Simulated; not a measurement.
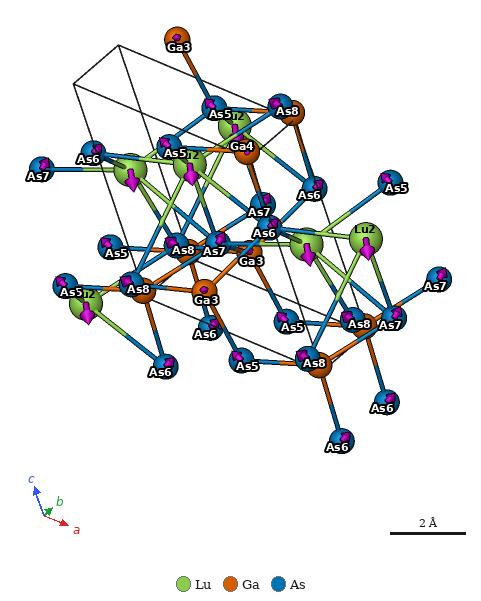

A relaxation of solid LuGaAs2 (built on the GaCuS2-122 type type). The starting structure is drawn; purple arrows show the displacements (the part carried along by the change of the cell is left out), at their true length.

Style: ball-and-stick. Shown: the cell of the calculation, reduced to other axes, from a free direction. Lengths and directions refer to the drawn axes.

Case: shaken.

These are results of DFT, PBEsol, plane waves, PAW, not measurements. Settings: plane-wave cutoff 420 eV; k-point mesh 4 × 4 × 4; occupations fermi dirac; smearing width 0.05 eV; no spin polarisation; cell and atoms relaxed; force threshold 0.01 eV/Å; at most 120 steps.

Q: Which element moves most?

A: Lutetium: up to 0.77 Å, against 0.46 Å for arsenic.

Q: Describe the change and its energy.

A: The atom that moves furthest relative to the cell is a Lu atom (0.77 Å roughly along [0 −1 −1]). By element the largest moves are Lu 0.77 Å, As 0.46 Å, Ga 0.22 Å. The drawn cell changes as follows: a 6.163 → 5.881 Å (−4.6 %), b 6.239 → 6.598 Å (+5.8 %), c 6.280 → 6.599 Å (+5.1 %), α 98.4° → 99.8°, β 113.8° → 117.7°, γ 115.6° → 117.7°; the volume changes by −5.0 %. Near-neighbour distances that change, for instance: As–Lu 3.760 → 2.962 Å, As–Lu 3.656 → 2.962 Å, As–Lu 2.773 → 2.935 Å, As–Lu 2.812 → 2.935 Å. New bonds form, among them: As–Lu (3.76 → 2.96 Å). Among the angles between lasting bonds that change: As–Lu–As 136.5° → 85.3°, As–Lu–As 133.9° → 85.3°, As–Lu–As 135.8° → 178.6°. The space group (tolerance 0.01 Å) goes from P1 (No. 1) to Fdd2 (No. 43). After 8 accepted moves (11 points after the start) the energy has fallen by 148 meV per atom. Largest force component: 1.2 eV/Å at the start, 0.0018 eV/Å at the end. Pressure: 0.85 GPa at the start and 0.01 GPa at the end. The line search rejected the trial steps at points 1, 7 of the run. The SCF was repeated once at an unchanged geometry on a basis and grid sized afresh for the cell, which shifted the energy by 0.1 meV per atom at most.

Cost: the PBEsol relaxation behind this (8 atoms in its input) took 4.8 min (wall time) on 4 threads of Arm Neoverse V1, with a peak memory of 1 GiB. Command: `dft run input.yaml --threads 4 --pin off --max-ram 4608MiB --backend cpu --events-out ev --progress --plain --runs-dir out`. The host was shared, so the time is rough. The program was a development build.
